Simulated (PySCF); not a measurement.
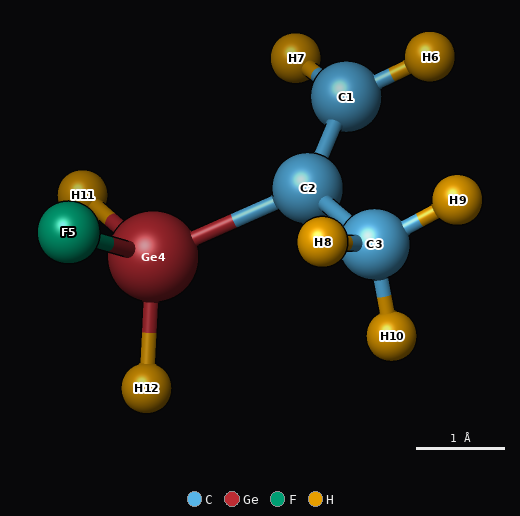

*The structure as given in the input (ball-and-stick view, seen at a tilt; atoms are numbered from 1 in the order of the input). Sticks mark near contacts.*

Bond lengths as drawn: C–C 1.32 to 1.49 Å, C–Ge 1.97 Å, C–H 1.08 to 1.09 Å, F–Ge 1.76 Å and Ge–H 1.51 Å.

## C3H7FGe: spin–spin coupling calculation

C3H7FGe, SMILES C=[C](C)[GeH2][F], computed with PBE0/cc-pVDZ indirect spin-spin coupling, non-relativistic, gas phase (PySCF 2.14.0).

The geometry comes from this level: GFN2-xTB. It belongs to a series of runs on one base structure; here: PBE0/cc-pVDZ; level_shift 0.2. Figures and captions count atoms from 1; the log counts them from 0 in places.

The input
```
{"job": {"kind": "j", "xc": "PBE0", "basis": "cc-pVDZ", "scf": {"level_shift": 0.2}}, "charge": 0, "multiplicity": 1}
C     -0.485860     1.554731    -0.385955
C     -0.254179     0.296075    -0.045845
C     -1.314543    -0.755763    -0.005521
Ge     1.567609    -0.302449     0.402443
F      2.007460    -1.452246    -0.852429
H     -1.472260     1.902885    -0.655221
H      0.303580     2.290442    -0.406858
H     -1.045431    -1.569390    -0.680208
H     -2.283675    -0.356695    -0.298194
H     -1.389156    -1.173753     0.999745
H      2.650217     0.739106     0.276055
H      1.717437    -1.173626     1.625962
```

The first line tells a small driver script what to run in PySCF; the rest is the geometry in Å.

Hardware: 1 CPU thread, shared host.

Launched with:
```bash
OMP_NUM_THREADS=1 python <driver script> task.json out
```

What the program printed
```
final grid: 95872 points
cycle   1  E = -2294.7615395905  dE = -2.227e-01  |g| = 6.569e-01  |ddm| = 5.955e+00
cycle   2  E = -2294.7579775963  dE =  3.562e-03  |g| = 7.685e-01  |ddm| = 2.281e+00
cycle   3  E = -2294.8469127825  dE = -8.894e-02  |g| = 1.323e-01  |ddm| = 7.620e-01
cycle   4  E = -2294.8507972320  dE = -3.884e-03  |g| = 2.097e-02  |ddm| = 2.551e-01
cycle   5  E = -2294.8509254920  dE = -1.283e-04  |g| = 6.364e-03  |ddm| = 5.091e-02
cycle   6  E = -2294.8509345265  dE = -9.034e-06  |g| = 2.285e-03  |ddm| = 1.518e-02
cycle   7  E = -2294.8509355797  dE = -1.053e-06  |g| = 5.157e-04  |ddm| = 3.974e-03
cycle   8  E = -2294.8509356613  dE = -8.162e-08  |g| = 1.749e-04  |ddm| = 1.415e-03
cycle   9  E = -2294.8509356725  dE = -1.120e-08  |g| = 5.567e-05  |ddm| = 4.842e-04
cycle  10  E = -2294.8509356739  dE = -1.364e-09  |g| = 1.464e-05  |ddm| = 1.560e-04
cycle  11  E = -2294.8509356740  dE = -1.537e-10  |g| = 6.966e-06  |ddm| = 5.109e-05
level shift removed, Fock matrix diagonalised once more
converged SCF energy = -2294.8509356740

Indirect spin-spin couplings (Hz)
  i      j    bonds     total        FC       PSO       DSO        SD
  0 C    1 C    1     80.463    89.112    -8.902     0.254         -
  0 C    2 C    2     -3.187    -2.812    -0.349    -0.026         -
  0 C    4 F    3      3.407     4.200    -0.046    -0.358    -0.390
  0 C    5 H    1    153.803   153.105    -0.054     0.751         -
  0 C    6 H    1    157.228   156.367     0.053     0.808         -
  0 C    7 H    3      8.098     8.289     0.145    -0.335         -
  0 C    8 H    3      6.464     6.734    -0.334     0.064         -
  0 C    9 H    3      7.840     8.033     0.148    -0.341         -
  0 C   10 H    3     -0.549    -0.426    -0.066    -0.057         -
  0 C   11 H    3      3.308     3.882     0.140    -0.713         -
  1 C    2 C    1     51.955    52.917    -1.246     0.284         -
  1 C    4 F    2      9.523     8.727    -0.373    -0.220     1.389
  1 C    5 H    2     -2.661    -0.941    -1.436    -0.285         -
  1 C    6 H    2     -2.629    -1.091    -1.333    -0.205         -
  1 C    7 H    2     -7.590    -7.764     0.008     0.166         -
  1 C    8 H    2     -2.421    -2.343    -0.100     0.022         -
  1 C    9 H    2     -7.029    -7.191     0.022     0.139         -
  1 C   10 H    2     10.343    11.193    -0.157    -0.692         -
  1 C   11 H    2     10.355    11.148    -0.097    -0.697         -
  2 C    4 F    3     -0.920    -0.814     0.061    -0.042    -0.125
  2 C    5 H    3      6.659     6.726    -0.089     0.021         -
  2 C    6 H    3      9.186     9.395     0.248    -0.457         -
  2 C    7 H    1    134.240   132.574     0.837     0.829         -
  2 C    8 H    1    134.028   132.463     0.793     0.772         -
  2 C    9 H    1    132.624   130.901     0.906     0.817         -
  2 C   10 H    3      2.791     3.428     0.147    -0.784         -
  2 C   11 H    3     -0.561    -0.488     0.039    -0.112         -
  4 F    5 H    4      0.725     1.196     0.651    -1.317     0.195
  4 F    6 H    4     -2.288    -0.600     0.157    -1.318    -0.527
  4 F    7 H    4     -0.449    -1.290    -0.326     1.231    -0.063
  4 F    8 H    4     -0.555    -0.194     0.690    -1.028    -0.023
  4 F    9 H    4     -1.081    -0.899     0.667    -0.738    -0.112
  4 F   10 H    2     25.279    27.261     1.413    -2.143    -1.252
  4 F   11 H    2     30.118    31.972     1.276    -1.841    -1.288
  5 H    6 H    2     -0.956    -0.501     2.613    -3.067         -
  5 H    7 H    4     -2.900    -2.690     0.842    -1.052         -
  5 H    8 H    4      0.251    -0.348    -0.983     1.581         -
  5 H    9 H    4     -2.815    -2.596     0.840    -1.059         -
  5 H   10 H    4     -0.789    -0.154     0.728    -1.364         -
  5 H   11 H    4      1.847     3.218     0.736    -2.107         -
  6 H    7 H    4     -3.107    -2.580     1.121    -1.648         -
  6 H    8 H    4     -0.805    -0.314     1.067    -1.558         -
  6 H    9 H    4     -3.048    -2.525     1.130    -1.654         -
  6 H   10 H    4      1.221     0.083    -0.624     1.762         -
  6 H   11 H    4     -1.155     1.105     0.443    -2.703         -
  7 H    8 H    2    -11.285   -11.116     2.134    -2.303         -
  7 H    9 H    2    -15.221   -15.314     2.098    -2.004         -
  7 H   10 H    4     -2.164     0.267     0.550    -2.981         -
  7 H   11 H    4     -0.524    -0.114     0.130    -0.540         -
  8 H    9 H    2    -11.134   -10.946     2.160    -2.349         -
  8 H   10 H    4      2.175     3.632     0.757    -2.214         -
  8 H   11 H    4     -0.956    -0.251     0.768    -1.473         -
  9 H   10 H    4     -1.879     0.526     0.541    -2.946         -
  9 H   11 H    4      0.484    -0.248    -0.431     1.162         -
 10 H   11 H    2     15.503    20.181     0.546    -5.225         -
```

Summary

| quantity | value |
| --- | --- |
| outcome | converged |
| total energy | −2294.850936 hartree |
| HOMO | −7.85 eV |
| LUMO | −0.46 eV |
| dipole moment | 2.61 D |
| wall time | 37 s |
| peak memory | 0.88 GiB |

Notes

Settings chosen away from the usual ones: PBE0/cc-pVDZ; level_shift 0.2. Spin–orbit coupling is left out, which matters for the heavy atoms.
